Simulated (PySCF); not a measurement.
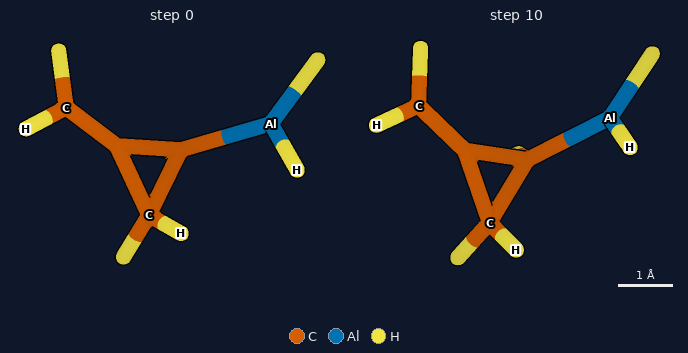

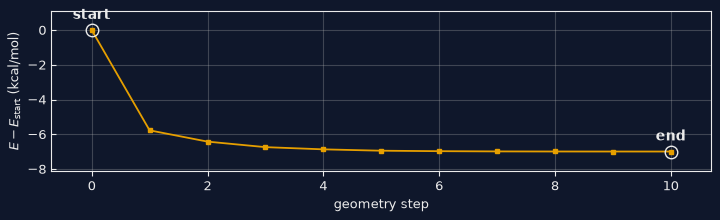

First and last geometry of a relaxation of C₄H₇Al, with the history of the run. The picture is a stick view, seen face on.

The start comes from GFN2-xTB. Its atoms were then displaced at random by about 0.01 Å.

These are results of PBE0-D3(BJ)/def2-SVP geometry optimisation, gas phase (PySCF), not measurements. 

Read the history and describe the run.

It converged. After 10 geometry steps the energy has fallen by 6.99 kcal/mol. The atom that moves furthest after the best rigid fit is an H atom (0.56 Å). By element the largest moves are H 0.56 Å, C 0.19 Å, Al 0.16 Å. Among the contacts that change: Al–H 1.533 → 1.591 Å, C–C 1.278 → 1.327 Å, C–H 1.051 → 1.096 Å, C–C 1.576 → 1.543 Å. Among the angles between lasting bonds that change: C–C–Al 108.8° → 118.8°, Al–C–H 129.0° → 121.4°, C–C–Al 116.5° → 109.4°.

The PBE0-D3(BJ)/def2-SVP geometry optimisation behind this (12 atoms in its input) took 60 s on one thread of Intel Xeon Platinum 8259CL, with a peak memory of 0.46 GiB. The host was shared with other jobs.
